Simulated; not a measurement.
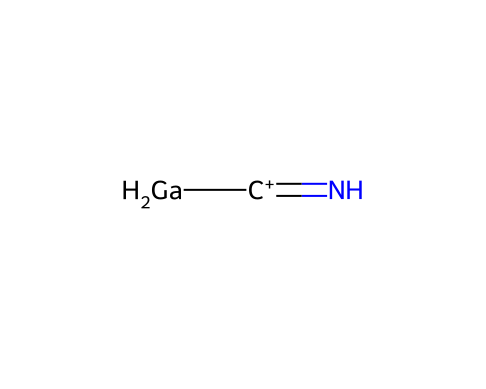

The picture comes from a calculation with the program.

A structural formula. Charge +1, singlet.

> Give its SMILES.

N=[C+][GaH2]

> Give the formula, hydrogens included.

CH3GaN, charge +1.

Cost: the PBE0-D4/def2-TZVP relaxation behind this (6 atoms in its input) took 14 s (wall time) on 2 threads of Arm Neoverse V2. The host was shared with other jobs. The program was a development build.
